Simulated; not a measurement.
# Thickness series of a HfN/AlN/TaN junction, part 3 of 8

Aim: the conductance of HfN/AlN/TaN junctions as the barrier thickens. The lower electrode is HfN rock salt(001), the upper one TaN rock salt(001); the barrier is AlN zinc blende(001) (N and N faces). In the first transport cell, after relaxation, the nearest pair of electrode and barrier is Hf–N at 2.28 Å, at a slant, at the lower face and Ta–N at 2.17 Å, at a slant, at the upper one. All share a net of side 3.203 Å, which strains the lower electrode by +0.0 %, the upper one by +2.5 % and the barrier by +2.9 %, against typed lattice constants near PBE's. The first steps treat the bulk electrodes alone.

PBE DFT, plane waves, PAW files (the session's first sound run).

So far: The starting structure; Layer spacing of the electrode, electrode HfN rock salt(001); The strained electrode, electrode TaN rock salt(001).

### Step 4. Relaxation

System of this step: HfN/AlN/TaN. The cell holds 25 atoms: 13 N, 4 Hf, 4 Al and 4 Ta. Cell: a = 3.203 Å, b = 3.203 Å, c = 41.728 Å, α = 90.0°, β = 90.0°, γ = 90.0°. Vacuum lies along c.

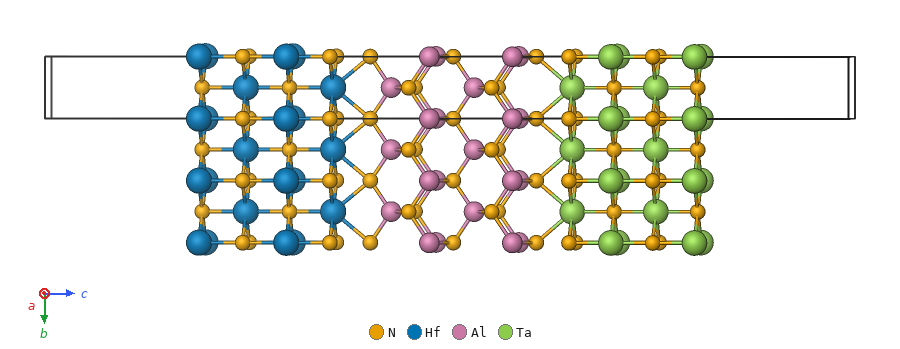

The cell of this step (nitrogen orange, hafnium blue, aluminium pink, tantalum green). 1×3×1 cells are drawn. Some periodic images of atoms are drawn too.

The starting distances are typed guesses, too rough for a quantity that is exponential in distance. A short slab in vacuum serves: only the barrier and the layers next to it are taken over, and later cells can add or drop layers in the barrier's middle. The dipole correction removes the field that unlike faces would set up across the vacuum.

input.yaml

```yaml
crystal:
  lattice:
    - [3.203, 0.0, 0.0]
    - [0.0, 3.203, 0.0]
    - [0.0, 0.0, 41.7284476094]
  atoms:
    - { symbol: "N", position: [0.5, 0.5, 0.1917157349] }
    - { symbol: Hf, position: [0.0, 0.0, 0.1917157349] }
    - { symbol: "N", position: [0.0, 0.0, 0.2459975502] }
    - { symbol: Hf, position: [0.5, 0.5, 0.2459975502] }
    - { symbol: "N", position: [0.5, 0.5, 0.3002793655] }
    - { symbol: Hf, position: [0.0, 0.0, 0.3002793655] }
    - { symbol: "N", position: [0.0, 0.0, 0.3545611808] }
    - { symbol: Hf, position: [0.5, 0.5, 0.3545611808] }
    - { symbol: "N", position: [0.5, 0.0, 0.4008771104] }
    - { symbol: Al, position: [0.5, 0.5, 0.4266939812] }
    - { symbol: "N", position: [0.0, 0.5, 0.4525108521] }
    - { symbol: Al, position: [0.0, 0.0, 0.4783277229] }
    - { symbol: "N", position: [0.5, 0.0, 0.5041445938] }
    - { symbol: Al, position: [0.5, 0.5, 0.5299614647] }
    - { symbol: "N", position: [0.0, 0.5, 0.5557783355] }
    - { symbol: Al, position: [0.0, 0.0, 0.5815952064] }
    - { symbol: "N", position: [0.5, 0.0, 0.6074120772] }
    - { symbol: "N", position: [0.0, 0.0, 0.6521608521] }
    - { symbol: Ta, position: [0.5, 0.5, 0.6521608521] }
    - { symbol: "N", position: [0.5, 0.5, 0.7042019898] }
    - { symbol: Ta, position: [0.0, 0.0, 0.7042019898] }
    - { symbol: "N", position: [0.0, 0.0, 0.7562431274] }
    - { symbol: Ta, position: [0.5, 0.5, 0.7562431274] }
    - { symbol: "N", position: [0.5, 0.5, 0.8082842651] }
    - { symbol: Ta, position: [0.0, 0.0, 0.8082842651] }
kpoints:
  mp_grid: { grid: [8, 8, 1] }
scf:
  occupations: { method: fermi_dirac, width: 0.1 }
  max_iter: 150
hamiltonian:
  xc: pbe
efield:
  axis: 3
  dipole_correction: true
relax:
  f_tol: 0.04
  max_steps: 60
output:
  forces: true
```

The run is started by

```sh
$ dft run input.yaml --threads 8 --pin off --max-ram 24576MiB --backend cpu --events-out ev --progress --plain --runs-dir out
```

Numbers of over 12 decimals in the logs are rounded to 6 here.

Output:

```text
[...]
Crystal: 25 atoms, lattice volume = 428.101 Å³
Basis set: ecut = 420 eV, 8395 PW (Γ), exchange–correlation on 48×48×576 points (8 copies of the dense FFT grid, shifted against one another)
Bands: 142, of which v1, the nominal top of the filled ones, is band 117 counted from 1 (116 counted from 0)
Symmetry: 4 space group operations
[...]
k-points: 25 of 64
[...]
SCF iter   1: F=—  HF=-109781.586100 eV  |F-HF|=—  |Δ(HF+E_count)|=         —  Δρ=1.29e-2  dr2=3.35e1  ethr=1.77e-3  p=-0.057 e·Å  D=-2.42e-2 V/Å  ΔV_dip=1.01 eV  dr2_dipole=3.15e1  V_vac-E_F(+/−)=3.82/2.82 eV  ⟨swp⟩=8.1  Hψ=16453  notcnv=0  defer=30
efield: sawtooth ramp at fractional position 0.9500 (placed from the atoms, in the widest stretch of the axis that holds none; the zero of the levels goes with the place), width 0.1000; the density the first Hamiltonian is built on has a dipole p = -0.057 e·Å; the dipole correction subtracts the counter field D = -2.42e-2 V/Å, which shifts the + side's vacuum level by +1.01 eV against the − side's; the planar-averaged density in the ramp window peaks in size at 8.4e-5 e/Å³
[...]
SCF iter   2: F=—  HF=-109781.371680 eV  |F-HF|=—  |Δ(HF+E_count)|=   2.14e-1  Δρ=1.24e-2  dr2=1.23e1  ethr=1.77e-3  p=-0.020 e·Å  D=-8.41e-3 V/Å  ΔV_dip=0.35 eV  dr2_dipole=3.44e0  V_vac-E_F(+/−)=3.16/2.80 eV  ⟨swp⟩=2.3  Hψ=4646  notcnv=0  defer=113
[...]
SCF iter   8: F=-109781.279824 eV  HF=-109781.279842 eV  |F-HF|=1.77e-5  |Δ(HF+E_count)|=   6.98e-7  Δρ=2.56e-5  dr2=2.08e-5  ethr=1.72e-8  p=-0.031 e·Å  D=-1.30e-2 V/Å  ΔV_dip=0.54 eV  dr2_dipole=5.65e-7  V_vac-E_F(+/−)=3.34/2.80 eV  ⟨swp⟩=5.0  Hψ=12295  notcnv=0
WARN: efield: at this solve's end the planar-averaged density reaches 8.15e-5 e/Å³ inside the ramp window [0.9260, 0.0740] (bound 1e-5 e/Å³); the window's nearer edge stands 4.91 Å from this solve's nearest atom along the axis. Its work functions, free energy, forces, stress, dipole, levels and responses can be off, and this figure does not tell by how much. A short vacuum, a low `basis.ecutwfc` or `basis.ecutrho_ratio` and negative occupations (`scf.occupations.method`) can put density there. See the manual's quickstart, § The vacuum guard
SCF 1 converged in 8 iterations: F = -109781.279824 eV  dr2 = 2.08e-5
[...]
relax step   1: F+E_penalty+E_count = -109781.27982384 eV  Δ(F+E_penalty+E_count) = +0.000e0 eV  max|allowed force component| = 4.671e0 eV/Å  Δτ_max = 0.0000 Å  (8 SCF iters, dr2 threshold 4.00e-5 eV, accepted)
[...]
SCF iter   1: F=—  HF=-109783.888970 eV  |F-HF|=—  |Δ(HF+E_count)|=         —  Δρ=1.39e-2  dr2=4.69e0  ethr=2.01e-3  p=-0.031 e·Å  D=-1.30e-2 V/Å  ΔV_dip=0.54 eV  dr2_dipole=3.21e0  V_vac-E_F(+/−)=3.34/2.80 eV  ⟨swp⟩=1.0  Hψ=13209  notcnv=0  defer=63
efield: sawtooth ramp at fractional position 0.9500 (handed on by an earlier solve), width 0.1000; the density the first Hamiltonian is built on has a dipole p = -0.031 e·Å; the dipole correction subtracts the counter field D = -1.30e-2 V/Å, which shifts the + side's vacuum level by +0.54 eV against the − side's; the planar-averaged density in the ramp window peaks in size at 7.4e-5 e/Å³
[...]
SCF iter   2: F=—  HF=-109783.856104 eV  |F-HF|=—  |Δ(HF+E_count)|=   3.29e-2  Δρ=1.14e-2  dr2=6.90e-1  ethr=2.01e-3  p=-0.029 e·Å  D=-1.21e-2 V/Å  ΔV_dip=0.51 eV  dr2_dipole=1.37e-3  V_vac-E_F(+/−)=3.05/2.54 eV  ⟨swp⟩=3.4  Hψ=6897  notcnv=0  defer=69
[...]
SCF iter   7: F=-109783.702188 eV  HF=-109783.702240 eV  |F-HF|=5.13e-5  |Δ(HF+E_count)|=   1.93e-5  Δρ=6.24e-5  dr2=7.09e-5  ethr=4.29e-8  p=-0.035 e·Å  D=-1.49e-2 V/Å  ΔV_dip=0.62 eV  dr2_dipole=1.21e-5  V_vac-E_F(+/−)=2.99/2.37 eV  ⟨swp⟩=3.8  Hψ=14865  notcnv=0
[...]
SCF 2 converged in 7 iterations: F = -109783.702188 eV  dr2 = 7.09e-5
[...]
relax step   2: F+E_penalty+E_count = -109783.70218819 eV  Δ(F+E_penalty+E_count) = -2.422e0 eV  max|allowed force component| = 2.820e0 eV/Å  Δτ_max = 0.1949 Å  (7 SCF iters, dr2 threshold 1.00e-4 eV, accepted)
[...]
SCF iter   7: F=-109784.456807 eV  HF=-109784.456872 eV  |F-HF|=6.47e-5  |Δ(HF+E_count)|=   1.17e-5  Δρ=8.89e-5  dr2=6.59e-5  ethr=4.29e-8  p=-0.036 e·Å  D=-1.52e-2 V/Å  ΔV_dip=0.63 eV  dr2_dipole=1.36e-5  V_vac-E_F(+/−)=2.97/2.34 eV  ⟨swp⟩=3.2  Hψ=14376  notcnv=0
[...]
SCF 3 converged in 7 iterations: F = -109784.456807 eV  dr2 = 6.59e-5
relax step   3: F+E_penalty+E_count = -109784.45680699 eV  Δ(F+E_penalty+E_count) = -7.546e-1 eV  max|allowed force component| = 9.080e-1 eV/Å  Δτ_max = 0.1950 Å  (7 SCF iters, dr2 threshold 1.00e-4 eV, accepted)
[...]
relax step   4: F+E_penalty+E_count = -109784.60466274 eV  Δ(F+E_penalty+E_count) = -1.479e-1 eV  max|allowed force component| = 7.851e-1 eV/Å  Δτ_max = 0.2000 Å  (7 SCF iters, dr2 threshold 8.55e-5 eV, accepted)
[...]
relax step   5: F+E_penalty+E_count = -109784.65319162 eV  Δ(F+E_penalty+E_count) = -4.853e-2 eV  max|allowed force component| = 2.403e-1 eV/Å  Δτ_max = 0.0716 Å  (6 SCF iters, dr2 threshold 6.39e-5 eV, accepted)
[...]
relax step   6: F+E_penalty+E_count = -109784.65916461 eV  Δ(F+E_penalty+E_count) = -5.973e-3 eV  max|allowed force component| = 1.579e-1 eV/Å  Δτ_max = 0.0296 Å  (6 SCF iters, dr2 threshold 5.41e-6 eV, accepted)
[...]
relax step   7: F+E_penalty+E_count = -109784.66052218 eV  Δ(F+E_penalty+E_count) = -1.358e-3 eV  max|allowed force component| = 4.086e-2 eV/Å  Δτ_max = 0.0085 Å  (5 SCF iters, dr2 threshold 2.34e-6 eV, accepted)
SCF iter   1: F=—  HF=-109784.660478 eV  |F-HF|=—  |Δ(HF+E_count)|=         —  Δρ=4.45e-4  dr2=4.60e-3  ethr=2.75e-5  p=-0.035 e·Å  D=-1.50e-2 V/Å  ΔV_dip=0.62 eV  dr2_dipole=4.17e-4  V_vac-E_F(+/−)=3.02/2.39 eV  ⟨swp⟩=2.0  Hψ=5275  notcnv=0  defer=104
[...]
SCF iter   7: F=-109784.660701 eV  HF=-109784.660701 eV  |F-HF|=1.22e-8  |Δ(HF+E_count)|=   7.70e-8  Δρ=2.00e-6  dr2=2.38e-8  ethr=4.29e-11  p=-0.036 e·Å  D=-1.51e-2 V/Å  ΔV_dip=0.63 eV  dr2_dipole=7.07e-9  V_vac-E_F(+/−)=3.02/2.39 eV  ⟨swp⟩=4.1  Hψ=10823  notcnv=0
[...]
SCF 8 converged in 7 iterations: F = -109784.660701 eV  dr2 = 2.38e-8
relax step   8: F+E_penalty+E_count = -109784.66070122 eV  Δ(F+E_penalty+E_count) = -1.790e-4 eV  max|allowed force component| = 1.205e-2 eV/Å  Δτ_max = 0.0060 Å  (7 SCF iters, accepted)
SCF converged after 7 iterations
Free energy (F): -109784.660701 eV
[...]
Internal energy: -109784.477699 eV  (E = F + TS)
E sigma→0 (E₀):  -109784.569200 eV
Entropy (-TS):   -0.183002 eV (-7.320 meV/atom)
Fermi energy:    10.151187 eV
Dipole field:    D = -0.015185 V/Å  (p = -0.035925 e·Å, saw-weighted, corrected)
Work function:   Φ+ = 3.0176 eV   Φ− = 2.3839 eV
Levels:          The Fermi level and band energies are counted from a zero that moves with the ramp; work functions are not
Vacuum region:   at the solve's end the planar-averaged density reaches 1.65e-5 e/Å³ inside the ramp window [0.9260, 0.0740] (bound 1e-5 e/Å³)
[...]
--- Forces (eV/Å), atoms counted from 1 ---
  atom   1  N      0.00000000     0.00000000     0.00072227
  atom   2  Hf     0.00000000     0.00000000     0.00092380
  atom   3  N      0.00000000     0.00000000     0.00270148
  atom   4  Hf     0.00000000     0.00000000    -0.00093687
  atom   5  N      0.00000000     0.00000000     0.00229246
  atom   6  Hf     0.00000000     0.00000000    -0.00163488
  atom   7  N      0.00000000     0.00000000    -0.00099910
  atom   8  Hf     0.00000000     0.00000000    -0.00351803
  atom   9  N      0.00000000     0.00000000     0.00320460
  atom  10  Al     0.00000000     0.00000000    -0.00198213
  atom  11  N      0.00000000     0.00000000    -0.00146585
  atom  12  Al     0.00000000     0.00000000     0.00447690
  atom  13  N      0.00000000     0.00000000    -0.00702103
  atom  14  Al     0.00000000     0.00000000     0.00496218
  atom  15  N      0.00000000     0.00000000    -0.00081365
  atom  16  Al     0.00000000     0.00000000    -0.00407481
  atom  17  N      0.00000000     0.00000000    -0.01204827
  atom  18  N      0.00000000     0.00000000     0.00547342
  atom  19  Ta     0.00000000     0.00000000    -0.00522379
  atom  20  N      0.00000000     0.00000000     0.00481726
  atom  21  Ta     0.00000000     0.00000000     0.00704284
  atom  22  N      0.00000000     0.00000000    -0.00074932
  atom  23  Ta     0.00000000     0.00000000     0.00386867
  atom  24  N      0.00000000     0.00000000    -0.00219595
  atom  25  Ta     0.00000000     0.00000000     0.00224147
  max |Σ_I F_I| component: 6.37e-5 eV/Å
--- Relaxed structure (8 steps of the walk, 8 accepted, 0 SCFs on fresh bases) ---
  F+E_penalty+E_count = -109784.66070122 eV   max|allowed force component| = 1.205e-2 eV/Å
  atoms:
    - { symbol: N, position: [0.500000, 0.500000, 0.183677] }
    - { symbol: Hf, position: [0.0, 0.0, 0.188954] }
    - { symbol: N, position: [0.0, 0.0, 0.241817] }
    - { symbol: Hf, position: [0.500000, 0.500000, 0.240370] }
    - { symbol: N, position: [0.500000, 0.500000, 0.296231] }
    - { symbol: Hf, position: [0.0, 0.0, 0.297797] }
    - { symbol: N, position: [0.0, 0.0, 0.347633] }
    - { symbol: Hf, position: [0.500000, 0.500000, 0.363559] }
    - { symbol: N, position: [0.500000, 0.0, 0.402405] }
    - { symbol: Al, position: [0.500000, 0.500000, 0.430589] }
    - { symbol: N, position: [0.0, 0.500000, 0.456028] }
    - { symbol: Al, position: [0.0, 0.0, 0.481611] }
    - { symbol: N, position: [0.500000, 0.0, 0.506991] }
    - { symbol: Al, position: [0.500000, 0.500000, 0.532588] }
    - { symbol: N, position: [0.0, 0.500000, 0.558013] }
    - { symbol: Al, position: [0.0, 0.0, 0.583791] }
    - { symbol: N, position: [0.500000, 0.0, 0.608754] }
    - { symbol: N, position: [0.0, 0.0, 0.657336] }
    - { symbol: Ta, position: [0.500000, 0.500000, 0.643789] }
    - { symbol: N, position: [0.500000, 0.500000, 0.701666] }
    - { symbol: Ta, position: [0.0, 0.0, 0.705728] }
    - { symbol: N, position: [0.0, 0.0, 0.758369] }
    - { symbol: Ta, position: [0.500000, 0.500000, 0.757116] }
    - { symbol: N, position: [0.500000, 0.500000, 0.813319] }
    - { symbol: Ta, position: [0.0, 0.0, 0.806056] }
```

Wall time 2.9 min (8 threads of Arm Neoverse V2, shared host); peak memory 3 GiB; 22 min of CPU time.

This run has no spin polarisation although its electron count is odd.

The steps of the relaxation:

| step | energy less that of the first step (eV) | largest force component (eV/Å) |
| --- | --- | --- |
| 1 | 0.0000 | 4.6714 |
| 2 | -2.4224 | 2.8199 |
| 3 | -3.1770 | 0.9080 |
| 4 | -3.3248 | 0.7851 |
| 5 | -3.3734 | 0.2403 |
| 6 | -3.3793 | 0.1579 |
| 7 | -3.3807 | 0.0409 |
| 8 | -3.3809 | 0.0121 |

The run keeps the 4 symmetry operations that it works with, so distortions that break them were not tested.

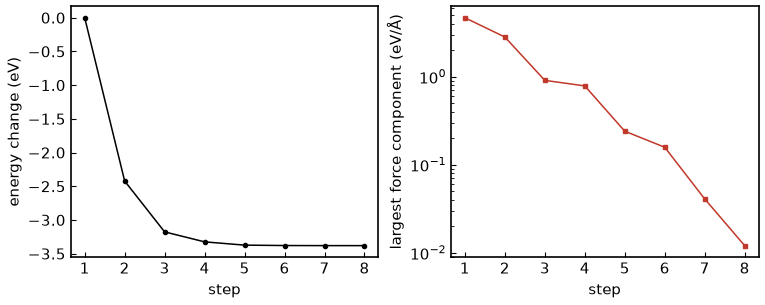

Energy and largest force along the relaxation.

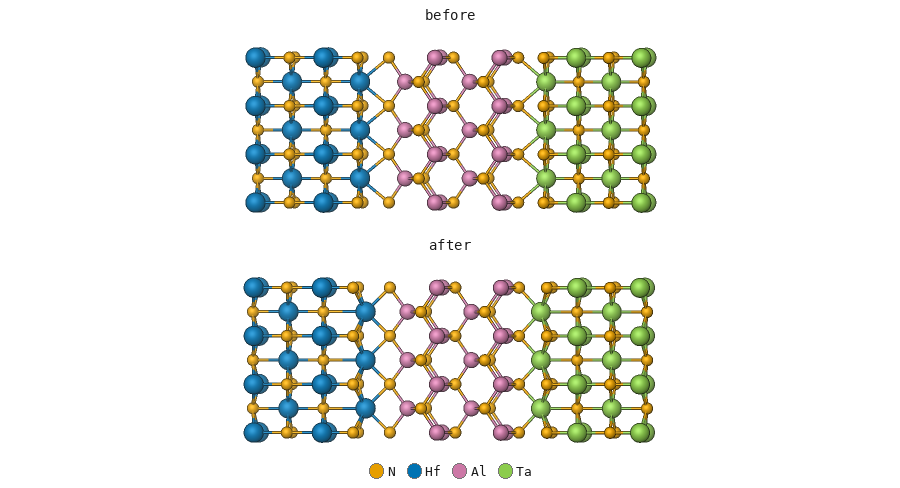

Before and after, at one scale.

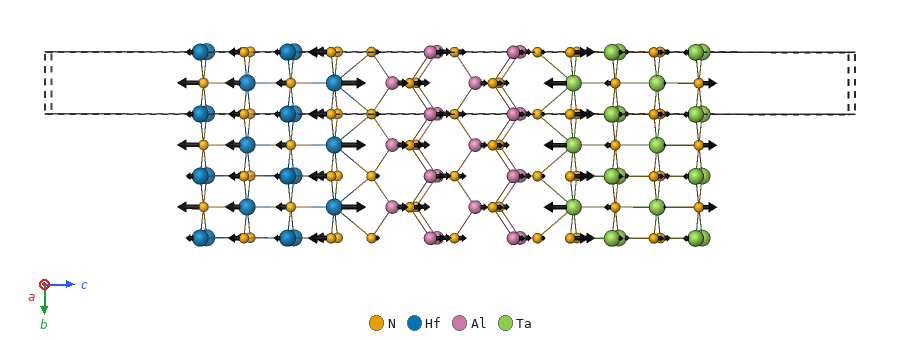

Displacements in the relaxation, exaggerated; the longest in the cell stands for 0.38 Å. 1×3×1 cells are drawn. Some periodic images of atoms are drawn too.

The atoms that moved most (Å):

| atom | dx | dy | dz | length |
| --- | --- | --- | --- | --- |
| Hf8 | 0.000 | 0.000 | 0.375 | 0.375 |
| Ta19 | 0.000 | 0.000 | -0.349 | 0.349 |
| N1 | 0.000 | 0.000 | -0.335 | 0.335 |
| N7 | 0.000 | 0.000 | -0.289 | 0.289 |
| Hf4 | 0.000 | 0.000 | -0.235 | 0.235 |
| N18 | 0.000 | 0.000 | 0.216 | 0.216 |
| N24 | 0.000 | 0.000 | 0.210 | 0.210 |
| N3 | 0.000 | 0.000 | -0.174 | 0.174 |

Numbers from this step:

| Quantity | Value |
| --- | --- |
| free energy | -109784.6607 eV |
| Fermi energy | 10.15 eV |

The largest force component on a free atom ends at 0.012 eV/Å. At one or more of this run's solves the program warned of density in the dipole ramp over its bound, where dipole, forces and levels can be off.

(Part 3 of 8 ends here.)

[Logs are printed without paths, hosts, clocks, repeated set-up lines and the standing remarks that a program may print on its own settings, such as how far it seeks lower states.]

[Hosts, paths, dates, database ids (printed as entryN), source tags and the programs' standing remarks are cut or masked in the printed files.]
